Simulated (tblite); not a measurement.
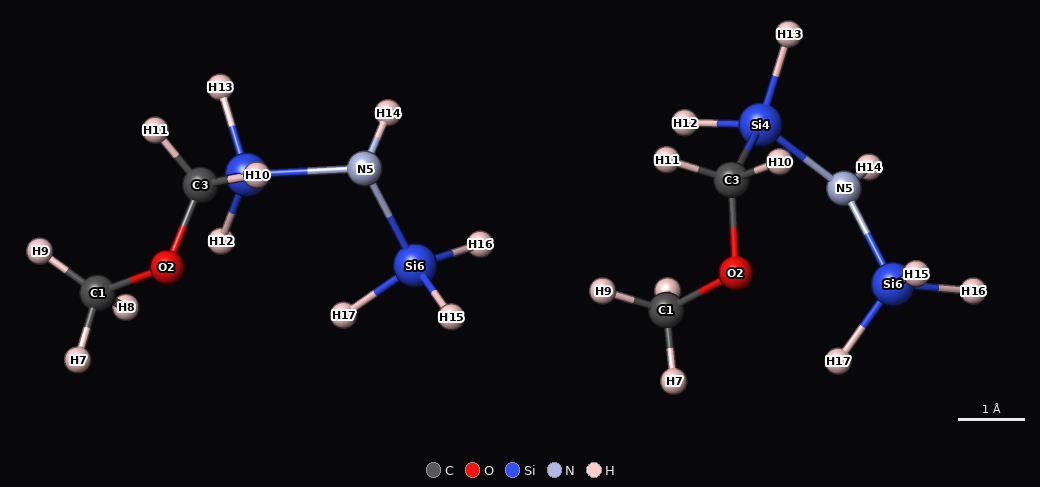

Two geometries of C₂H₁₁NOSi₂, drawn at one scale. One is the start of a relaxation, the other its converged end. Style: ball-and-stick. Shown at a tilt.

The calculation used tblite 0.8.0, GFN2-xTB geometry optimisation, gas phase. 

Which geometry has the lower energy?

Answer. The right one is the relaxed one. The largest move after the best rigid fit is that of H12, 2.00 Å. Largest moves by element: H 2.00 Å, N 1.06 Å, Si 0.87 Å, O 0.86 Å, C 0.86 Å. Some distances before and after: Si4–N5 1.802 → 1.719 Å, C3–Si4 1.844 → 1.908 Å, N5–Si6 1.809 → 1.750 Å, C3–H10 1.138 → 1.091 Å. Among the angles between lasting bonds that change: Si4–N5–Si6 110.4° → 130.9°, N5–Si6–H16 112.4° → 102.6°, N5–Si4–H13 104.6° → 112.4°. Among other motions, groups turn about C3–Si4 by about 70°. Over 227 geometry steps the energy falls by 90.4 kJ/mol. Cost: 1.5 s on 1 thread of Intel(R) Xeon(R) Platinum 8488C (shared host).
